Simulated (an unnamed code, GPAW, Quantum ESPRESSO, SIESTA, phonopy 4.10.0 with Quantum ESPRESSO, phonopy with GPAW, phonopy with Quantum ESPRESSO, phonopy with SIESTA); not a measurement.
# NaMgBr3 (Pm-3m): zone-centre modes from displaced atoms

Aim: the zone-centre modes of NaMgBr3 (Pm-3m) from the forces on displaced atoms, in more than one program.

Program: Quantum ESPRESSO 7.5. Level of theory: DFT LDA, scalar-relativistic, plane waves, JTH PAW pseudopotentials (first level). Results are calculated unless marked as measured.

The structure was built from a prototype and need not be the compound's stable phase.

## 1. The starting structure

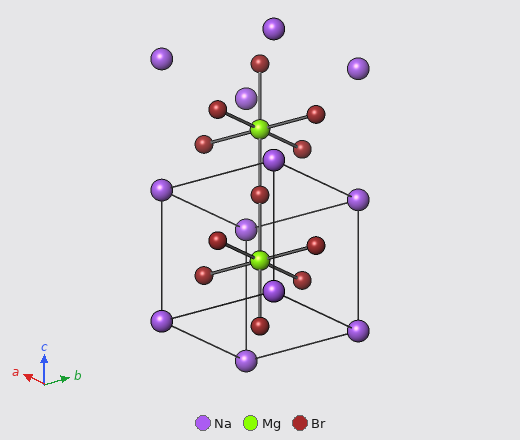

The starting structure, seen from a free direction (sodium purple, magnesium green, bromine red). 1×1×2 cells are drawn. Some periodic images of atoms are drawn too.

## 2. A probe with smearing

A cheap run with smearing and empty bands tells whether the crystal has a gap, which sets the smearing width and the k meshes later on.

This step: DFT LDA, scalar-relativistic, plane waves, PAW; PAW set soft_1 (unnamed code).

The input, input.yaml:

```yaml
crystal:
  lattice:
    - [5.2528, 0.0, 0.0]
    - [0.0, 5.2528, 0.0]
    - [0.0, 0.0, 5.2528]
  atoms:
    - { symbol: Na, position: [0.0, 0.0, 0.0] }
    - { symbol: Mg, position: [0.5, 0.5, 0.5] }
    - { symbol: Br, position: [0.5, 0.5, 0.0] }
    - { symbol: Br, position: [0.5, 0.0, 0.5] }
    - { symbol: Br, position: [0.0, 0.5, 0.5] }
kpoints:
  mp_grid: { grid: [4, 4, 4] }
hamiltonian:
  xc: lda
  pseudopotentials: { kind: paw, paw: { folder: soft_1 }, xc_functional: pbe }
scf:
  occupations: { method: gaussian, width: 0.1 }
output:
  forces: true
  stress: true
  eigenvalues: true
```

Command:

```bash
dft run input.yaml --threads 4 --pin off --max-ram 9216MiB --backend cpu --events-out ev --progress --plain --runs-dir out
```

Numbers of over 12 decimals in the logs are rounded to 6 here.

The program printed:

```text
Engine: dft, aarch64-unknown-linux-gnu
Pseudopotentials: kind: paw
Pseudopotential: Na, paw, valence charge 9, recommended cutoff 420 eV (normal), soft_1/Na.paw
Pseudopotential: Mg, paw, valence charge 10, recommended cutoff 420 eV (normal), soft_1/Mg.paw
Pseudopotential: Br, paw, valence charge 7, recommended cutoff 420 eV (normal), soft_1/Br.paw
Functional definition: SPW92
  exchange = slater_x
  correlation = pw_c
Crystal: 5 atoms, lattice volume = 144.935 Å³
Basis set: ecut = 420 eV, 2897 PW (Γ)
Bands: 25, of which v1, the nominal top of the filled ones, is band 20 counted from 1 (19 counted from 0)
Symmetry: 48 space group operations
Space group: Pm-3m (ITA 221), of the structure as read, at distance tolerance 5.3e-5 Å
k-points: 10 of 64
Non-local potential: Na, projectors of the file, l = 0: 3, l = 1: 2, l = 2: 1
Non-local potential: Mg, projectors of the file, l = 0: 3, l = 1: 2, l = 2: 1
[...]
--- Forces (eV/Å), atoms counted from 1 ---
  atom   1  Na    -0.00000000     0.00000000    -0.00000000
  atom   2  Mg     0.00000000    -0.00000000     0.00000000
  atom   3  Br    -0.00000000     0.00000000    -0.00000000
  atom   4  Br    -0.00000000    -0.00000000    -0.00000000
  atom   5  Br     0.00000000     0.00000000    -0.00000000
  max |Σ_I F_I| component: 4.78e-29 eV/Å
--- Stress (GPa, compression-positive) ---
       -1.596982       0.000000      -0.000000
        0.000000      -1.596982       0.000000
       -0.000000       0.000000      -1.596982
  P = ⅓ Tr σ = -1.5970 GPa (-15.970 kbar)
--- Band table (eV; the first three rows and the last of 10) ---
  k-point 0: bands = [... 16 lower, 1.1171, 1.4102, 1.4102, 1.4102, 4.5908, 4.8852, 8.7036, 8.7036, ... 1 higher]
  k-point 1: bands = [... 16 lower, 0.9044, 0.9887, 1.3260, 1.3260, 5.4680, 5.7234, 8.3986, 9.0023, ... 1 higher]
  k-point 2: bands = [... 16 lower, 0.5996, 0.8691, 1.3113, 1.3113, 6.8596, 6.9190, 7.2263, 9.3007, ... 1 higher]
  k-point 9: bands = [... 16 lower, 0.8160, 1.9756, 1.9756, 1.9756, 5.6007, 7.6480, 7.6480, 7.6480, ... 1 higher]
[key lines of the parts left out:]
SCF converged after 8 iterations
Free energy (F): -11456.554445 eV
Fermi energy:    3.285798 eV
```

Run time: 0.79 s. Hardware: 4 threads of Arm Neoverse V1, shared host; peak memory 0.37 GiB; 2.6 s of CPU time.

Worked out from the results:

```yaml
pressure: -1.597 GPa
gap_on_the_k_mesh: 2.615 eV
volume_per_atom: 28.99 Å³
```

A gap of 2.6 eV opens on this mesh, so the crystal is taken as an insulator; the start stands at -1.6 GPa.

## 3. Relaxing the cell, Quantum ESPRESSO LDA

A level has its own equilibrium cell, which is sought here; levels that aren't relaxed below take the first one's cell. Plane waves with JTH PAW potentials: the basis doesn't move with the atoms and converges with the cutoff.

This step: DFT LDA, scalar-relativistic, plane waves, JTH PAW pseudopotentials (Quantum ESPRESSO 7.5).

The input, relax.py:

```python
import os
import numpy as np
from ase.io import read, write
from ase.calculators.espresso import Espresso, EspressoProfile
from ase.constraints import FixSymmetry
from ase.optimize import BFGS
from ase.filters import FrechetCellFilter

def calculator(label):
    return Espresso(profile=EspressoProfile(command='mpirun -n 4 pw.x -nk 4', pseudo_dir=os.path.abspath('pseudo')), directory=label,
                    pseudopotentials={'Na': 'Na.upf', 'Mg': 'Mg.upf', 'Br': 'Br.upf'}, kpts=(4, 4, 4),
                    input_data=dict(ecutwfc=68.0, ecutrho=340.0, occupations='smearing', smearing='gaussian', degauss=0.002, conv_thr=1e-10,
                                    mixing_beta=0.7, electron_maxstep=200, tprnfor=True, tstress=True, disk_io='none'))

atoms = read('POSCAR')
atoms.set_constraint(FixSymmetry(atoms, symprec=1e-3))
atoms.calc = calculator('relax')
opt = BFGS(FrechetCellFilter(atoms), trajectory='relax.traj')
if not opt.run(fmax=0.002, steps=80):
    raise RuntimeError('relaxation not converged')
print('cell', atoms.cell.cellpar().round(4), 'volume per atom', round(atoms.get_volume() / len(atoms), 4))
```

The input, POSCAR:

```
Na Mg Br
 1.0000000000000000
     5.2527999999999997    0.0000000000000000    0.0000000000000000
     0.0000000000000000    5.2527999999999997    0.0000000000000000
     0.0000000000000000    0.0000000000000000    5.2527999999999997
 Na  Mg  Br 
   1   1   3
Direct
  0.0000000000000000  0.0000000000000000  0.0000000000000000
  0.4999999999999999  0.4999999999999999  0.4999999999999999
  0.4999999999999999  0.4999999999999999  0.0000000000000000
  0.4999999999999999  0.0000000000000000  0.4999999999999999
  0.0000000000000000  0.4999999999999999  0.4999999999999999
```

Command:

```bash
python relax.py
```

The program printed:

```text
[clock times left out]
Step          Energy          fmax
BFGS:    0   -11443.088280        0.286346
BFGS:    1   -11443.091681        0.274733
BFGS:    2   -11443.128433        0.022572
BFGS:    3   -11443.128752        0.001560
cell [ 5.1555  5.1555  5.1555 90.     90.     90.    ] volume per atom 27.4054
```

Relaxation path:

| step | energy less that of the first step (eV) | volume (Å³) |
| --- | --- | --- |
| 1 | 0.0000 | 144.93 |
| 2 | -0.0034 | 144.58 |
| 3 | -0.0402 | 136.42 |
| 4 | -0.0405 | 137.03 |

| conventional cell, symmetrised | before | after | change |
| --- | --- | --- | --- |
| a (Å) | 5.253 | 5.155 | -1.9 % |
| b (Å) | 5.253 | 5.155 | -1.9 % |
| c (Å) | 5.253 | 5.155 | -1.9 % |
| volume (Å³/atom) | 28.99 | 27.41 | -5.5 % |

The relaxed structure:

```xyz
5
Lattice="5.1555 0.0000 0.0000 0.0000 5.1555 0.0000 0.0000 0.0000 5.1555" Properties=species:S:1:pos:R:3 pbc="T T T"
Na    0.0000    0.0000    0.0000
Mg    2.5777    2.5777    2.5777
Br    2.5777    2.5777    0.0000
Br    2.5777    0.0000    2.5777
Br    0.0000    2.5777    2.5777
```

Numbers from this step:

```yaml
volume_per_atom: 27.41 Å³
```

The cutoff is raised for this step, since the stress converges more slowly than the forces and a low one would shrink the cell.

## 4. Forces on displaced atoms, Quantum ESPRESSO LDA (own cell)

At the zone centre all cells move alike, so single atoms of the unit cell are moved, by 0.02 Å along the few directions that symmetry leaves unlike.

The input, forces.py:

```python
import os
import numpy as np
from ase.io import read, write
from ase.calculators.espresso import Espresso, EspressoProfile
from glob import glob

def calculator(label):
    return Espresso(profile=EspressoProfile(command='mpirun -n 4 pw.x -nk 4', pseudo_dir=os.path.abspath('pseudo')), directory=label,
                    pseudopotentials={'Na': 'Na.upf', 'Mg': 'Mg.upf', 'Br': 'Br.upf'}, kpts=(4, 4, 4),
                    input_data=dict(ecutwfc=50.0, ecutrho=250.0, occupations='smearing', smearing='gaussian', degauss=0.002, conv_thr=1e-10,
                                    mixing_beta=0.7, electron_maxstep=200, tprnfor=True, tstress=False, disk_io='none'))

forces = []
for name in sorted(glob('POSCAR-*')):
    atoms = read(name, format='vasp')
    atoms.calc = calculator(name.replace('POSCAR', 'disp'))
    forces.append(atoms.get_forces())
    print(name, 'energy', round(atoms.get_potential_energy(), 6), 'eV  largest force', round(float(abs(forces[-1]).max()), 5), 'eV/A', flush=True)
np.save('forces.npy', np.array(forces))
```

The input, POSCAR:

```
Na Mg Br
 1.0000000000000000
     5.1554729000000012    0.0000000000000000    0.0000000000000000
     0.0000000000000000    5.1554729000000012    0.0000000000000000
     0.0000000000000000    0.0000000000000000    5.1554729000000012
 Na  Mg  Br 
   1   1   3
Direct
  0.0000000000000000  0.0000000000000000  0.0000000000000000
  0.5000000000000000  0.5000000000000000  0.5000000000000000
  0.5000000000000000  0.5000000000000000  0.0000000000000000
  0.5000000000000000  0.0000000000000000  0.5000000000000000
  0.0000000000000000  0.5000000000000000  0.5000000000000000
```

The input, displace.py:

```python
import phonopy
from phonopy.interface.calculator import read_crystal_structure, write_supercells_with_displacements

cell, info = read_crystal_structure('POSCAR', interface_mode='vasp')
ph = phonopy.Phonopy(cell, supercell_matrix=[1, 1, 1], primitive_matrix='P')
ph.generate_displacements(distance=0.02)
write_supercells_with_displacements('vasp', ph.supercell, ph.supercells_with_displacements)
ph.save('phonopy_disp.yaml')
print(len(ph.supercells_with_displacements), 'displaced supercells of', len(ph.supercell), 'atoms')
```

Command:

```bash
python displace.py
python forces.py
```

The program printed:

```text
POSCAR-001 energy -11443.074751 eV  largest force 0.00949 eV/A
POSCAR-002 energy -11443.073905 eV  largest force 0.08976 eV/A
POSCAR-003 energy -11443.073901 eV  largest force 0.10201 eV/A
```

The largest force components lie between 0.0095 and 0.10 eV/Å. The forces are taken at 50 Ry, well under the cutoff of the relaxation, so they carry a larger basis error.

## 5. Force constants by phonopy, Quantum ESPRESSO LDA (own cell)

Forces over shifts give the constants, symmetry fills in the rest, and the drift of the forces is removed so that the acoustic modes vanish at Γ.

The input, phonons.py:

```python
import numpy as np
import phonopy

ph = phonopy.load('phonopy_disp.yaml', produce_fc=False, is_nac=False)
f = np.load('forces.npy')
ph.forces = f - f.mean(axis=1, keepdims=True)
ph.produce_force_constants()
ph.symmetrize_force_constants()
ph.run_qpoints([[0, 0, 0]])
print('THz', np.round(ph.qpoints.frequencies[0], 3))
ph.set_irreps([0, 0, 0], degeneracy_tolerance=0.05)
ph.show_irreps()
```

Command:

```bash
python phonons.py
```

The program printed:

```text
THz [-2.436 -2.436 -2.436  0.     0.     0.     0.492  0.492  0.492  2.43
  2.43   2.43   7.531  7.531  7.531]

-------------------------------
  Irreducible representations
-------------------------------
q-point: [0. 0. 0.]
Point group: m-3m
Point group at q-point: m-3m

Original rotation matrices:

     1         2         3         4         5         6
 --------  --------  --------  --------  --------  --------
  1  0  0  -1  0  0   0 -1  0   0  1  0  -1  0  0   1  0  0
  0  1  0   0 -1  0   1  0  0  -1  0  0   0 -1  0   0  1  0
  0  0  1   0  0 -1   0  0  1   0  0 -1   0  0  1   0  0 -1

     7         8         9        10        11        12
 --------  --------  --------  --------  --------  --------
  0  1  0   0 -1  0   1  0  0  -1  0  0   0 -1  0   0  1  0
 -1  0  0   1  0  0   0 -1  0   0  1  0  -1  0  0   1  0  0
  0  0  1   0  0 -1   0  0 -1   0  0  1   0  0 -1   0  0  1

    13        14        15        16        17        18
 --------  --------  --------  --------  --------  --------
 -1  0  0   1  0  0   0  1  0   0 -1  0   0  0  1   0  0 -1
  0  1  0   0 -1  0   1  0  0  -1  0  0   1  0  0  -1  0  0
  0  0 -1   0  0  1   0  0 -1   0  0  1   0  1  0   0 -1  0

    19        20        21        22        23        24
 --------  --------  --------  --------  --------  --------
  0  0  1   0  0 -1   0  0  1   0  0 -1   0  0  1   0  0 -1
  0 -1  0   0  1  0  -1  0  0   1  0  0   0  1  0   0 -1  0
  1  0  0  -1  0  0   0 -1  0   0  1  0  -1  0  0   1  0  0

    25        26        27        28        29        30
 --------  --------  --------  --------  --------  --------
  0  0 -1   0  0  1   0  0 -1   0  0  1   0  0 -1   0  0  1
  1  0  0  -1  0  0   0 -1  0   0  1  0  -1  0  0   1  0  0
  0 -1  0   0  1  0  -1  0  0   1  0  0   0  1  0   0 -1  0

    31        32        33        34        35        36
 --------  --------  --------  --------  --------  --------
  0  0 -1   0  0  1   0  1  0   0 -1  0   1  0  0  -1  0  0
[...]
37        38        39        40        41        42
 --------  --------  --------  --------  --------  --------
[...]
43        44        45        46        47        48
 --------  --------  --------  --------  --------  --------
[...]
Transformation matrix:

 1.000  0.000  0.000
 0.000  1.000  0.000
 0.000  0.000  1.000

Rotation matrices after transformation matrix:

     E         i        C4        S4       C4^2       sgh
 --------  --------  --------  --------  --------  --------
[...]
C4        S4       C4^2       sgh       C2        sgd
 --------  --------  --------  --------  --------  --------
[...]
C4^2       sgh       C2        sgd       C3        S6
 --------  --------  --------  --------  --------  --------
[...]
C2        sgd       C3        S6        C4        S4
 --------  --------  --------  --------  --------  --------
[...]
C3        S6        C2        sgd       C3        S6
 --------  --------  --------  --------  --------  --------
[...]
C4        S4        C3        S6        C4        S4
 --------  --------  --------  --------  --------  --------
[...]
0  1  0   0 -1  0   0  0  1   0  0 -1   0  0  1   0  0 -1
  1  0  0  -1  0  0   1  0  0  -1  0  0   0 -1  0   0  1  0

    C3        S6        C2        sgd       C3        S6
 --------  --------  --------  --------  --------  --------
  0 -1  0   0  1  0  -1  0  0   1  0  0   0 -1  0   0  1  0
  0  0  1   0  0 -1   0  0  1   0  0 -1   0  0 -1   0  0  1
 -1  0  0   1  0  0   0  1  0   0 -1  0   1  0  0  -1  0  0

    C2        sgd       C3        S6        C4        S4
 --------  --------  --------  --------  --------  --------
 -1  0  0   1  0  0   0  1  0   0 -1  0   1  0  0  -1  0  0
  0  0 -1   0  0  1   0  0 -1   0  0  1   0  0 -1   0  0  1
  0 -1  0   0  1  0  -1  0  0   1  0  0   0  1  0   0 -1  0

Character table:

  1 (  -2.436): T1u
    ( 3,   0.0) ( 3, 180.0) ( 1,   0.0) ( 1, 180.0) ( 1, 180.0) ( 1,   0.0)
    ( 1,   0.0) ( 1, 180.0) ( 1, 180.0) ( 1,   0.0) ( 1, 180.0) ( 1,   0.0)
    ( 1, 180.0) ( 1,   0.0) ( 1, 180.0) ( 1,   0.0) ( 0,   0.0) ( 0,   0.0)
    ( 1, 180.0) ( 1,   0.0) ( 0,   0.0) ( 0,   0.0) ( 1,   0.0) ( 1, 180.0)
    ( 0,   0.0) ( 0,   0.0) ( 1, 180.0) ( 1,   0.0) ( 0,   0.0) ( 0,   0.0)
    ( 1,   0.0) ( 1, 180.0) ( 0,   0.0) ( 0,   0.0) ( 1,   0.0) ( 1, 180.0)
    ( 0,   0.0) ( 0,   0.0) ( 1, 180.0) ( 1,   0.0) ( 0,   0.0) ( 0,   0.0)
    ( 1, 180.0) ( 1,   0.0) ( 0,   0.0) ( 0,   0.0) ( 1,   0.0) ( 1, 180.0)

  4 (  -0.000): T1u
    ( 3,   0.0) ( 3, 180.0) ( 1,   0.0) ( 1, 180.0) ( 1, 180.0) ( 1,   0.0)
    ( 1,   0.0) ( 1, 180.0) ( 1, 180.0) ( 1,   0.0) ( 1, 180.0) ( 1,   0.0)
    ( 1, 180.0) ( 1,   0.0) ( 1, 180.0) ( 1,   0.0) ( 0,   0.0) ( 0,   0.0)
    ( 1, 180.0) ( 1,   0.0) ( 0,   0.0) ( 0,   0.0) ( 1,   0.0) ( 1, 180.0)
    ( 0,   0.0) ( 0,   0.0) ( 1, 180.0) ( 1,   0.0) ( 0,   0.0) ( 0,   0.0)
    ( 1,   0.0) ( 1, 180.0) ( 0,   0.0) ( 0,   0.0) ( 1,   0.0) ( 1, 180.0)
    ( 0,   0.0) ( 0,   0.0) ( 1, 180.0) ( 1,   0.0) ( 0,   0.0) ( 0,   0.0)
    ( 1, 180.0) ( 1,   0.0) ( 0,   0.0) ( 0,   0.0) ( 1,   0.0) ( 1, 180.0)

  7 (   0.492): T2u
[...]
10 (   2.430): T1u
[...]
13 (   7.531): T1u
    ( 3,   0.0) ( 3, 180.0) ( 1,   0.0) ( 1, 180.0) ( 1, 180.0) ( 1,   0.0)
    ( 1,   0.0) ( 1, 180.0) ( 1, 180.0) ( 1,   0.0) ( 1, 180.0) ( 1,   0.0)
    ( 1, 180.0) ( 1,   0.0) ( 1, 180.0) ( 1,   0.0) ( 0,   0.0) ( 0,   0.0)
    ( 1, 180.0) ( 1,   0.0) ( 0,   0.0) ( 0,   0.0) ( 1,   0.0) ( 1, 180.0)
    ( 0,   0.0) ( 0,   0.0) ( 1, 180.0) ( 1,   0.0) ( 0,   0.0) ( 0,   0.0)
    ( 1,   0.0) ( 1, 180.0) ( 0,   0.0) ( 0,   0.0) ( 1,   0.0) ( 1, 180.0)
    ( 0,   0.0) ( 0,   0.0) ( 1, 180.0) ( 1,   0.0) ( 0,   0.0) ( 0,   0.0)
    ( 1, 180.0) ( 1,   0.0) ( 0,   0.0) ( 0,   0.0) ( 1,   0.0) ( 1, 180.0)
```

Worked out from the results:

| Quantity | Value |
| --- | --- |
| highest optical zone-centre mode (no LO-TO term) | 251.2 cm⁻¹ |
| lowest optical zone-centre mode | -81.26 cm⁻¹ |

No LO-TO term; unit eigenvectors of the mass-weighted matrix. The modes at Γ (shares of kinetic energy by element, %) (negative means imaginary):

| mode | frequency (cm⁻¹) | symmetry | Na % | Mg % | Br % |
| --- | --- | --- | --- | --- | --- |
| 1 | -81.3 | T1u | 88 | 0 | 12 |
| 2 | -81.3 | T1u | 88 | 0 | 12 |
| 3 | -81.3 | T1u | 88 | 0 | 12 |
| 4 | 0.0 | T1u | 8 | 8 | 84 |
| 5 | 0.0 | T1u | 8 | 8 | 84 |
| 6 | 0.0 | T1u | 8 | 8 | 84 |
| 7 | 16.4 | T2u | 0 | 0 | 100 |
| 8 | 16.4 | T2u | 0 | 0 | 100 |
| 9 | 16.4 | T2u | 0 | 0 | 100 |
| 10 | 81.1 | T1u | 4 | 28 | 69 |
| 11 | 81.1 | T1u | 4 | 28 | 69 |
| 12 | 81.1 | T1u | 4 | 28 | 69 |
| 13 | 251.2 | T1u | 0 | 64 | 36 |
| 14 | 251.2 | T1u | 0 | 64 | 36 |
| 15 | 251.2 | T1u | 0 | 64 | 36 |

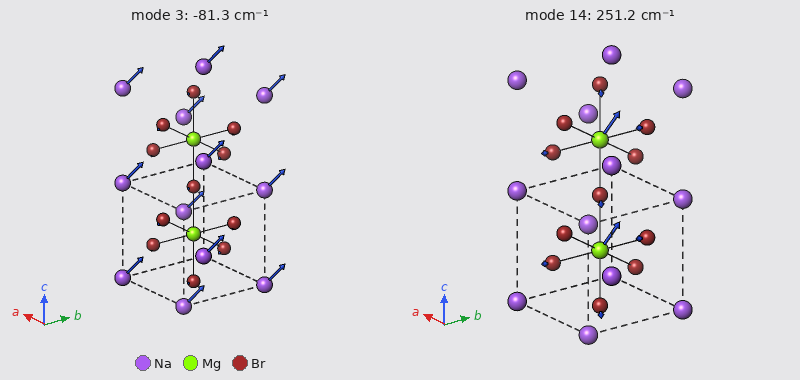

Displacement patterns of modes 3 and 14 at Γ; arrows are exaggerated. 1×1×2 cells are drawn. Some periodic images of atoms are drawn too.

The lowest optical mode at Γ is imaginary, 81i cm⁻¹.

## 6. Displaced cells, GPAW LDA

Plane waves don't move with the atoms and converge with the cutoff; the PAW setups add fixed atomic parts.

This step: DFT LDA, scalar-relativistic, plane waves, GPAW PAW setups (GPAW 26.7.0).

The input, forces.py:

```python
import os
import numpy as np
from ase.io import read, write
from gpaw import GPAW, PW, FermiDirac
from glob import glob
from ase.parallel import parprint, world

def calculator(label):
    return GPAW(mode=PW(650), xc='LDA', kpts={'size': (4, 4, 4), 'gamma': True}, occupations=FermiDirac(0.01),
                convergence={'forces': 1e-4, 'density': 1e-7}, maxiter=200, txt=label + '.txt')

forces = []
for name in sorted(glob('POSCAR-*')):
    atoms = read(name, format='vasp')
    atoms.calc = calculator(name.replace('POSCAR', 'disp'))
    forces.append(atoms.get_forces())
    parprint(name, 'energy', round(atoms.get_potential_energy(), 6), 'eV  largest force', round(float(abs(forces[-1]).max()), 5), 'eV/A', flush=True)
if world.rank == 0:
    np.save('forces.npy', np.array(forces))
```

POSCAR is that of step 4.

displace.py is that of step 4.

Command:

```bash
python displace.py
mpirun -n 4 gpaw python forces.py
```

The program printed:

```text
POSCAR-001 energy -16.574005 eV  largest force 0.00967 eV/A
POSCAR-002 energy -16.573169 eV  largest force 0.08876 eV/A
POSCAR-003 energy -16.573155 eV  largest force 0.10156 eV/A
```

Worked out from the results:

```yaml
net_force_left_over_by_displaced_cell: 0, 0, 0 eV/Å
```

The largest force components lie between 0.0097 and 0.10 eV/Å.

(Continued in part 2 of 2.)

[Host names and launcher messages were left out of these logs when they were recorded.]

[Logs are printed without paths, hosts, clocks, repeated set-up lines and the standing remarks that a program may print on its own settings, such as how far it seeks lower states.]

[Hosts, paths, dates, database ids (printed as entryN), source tags and the programs' standing remarks are cut or masked in the printed files.]
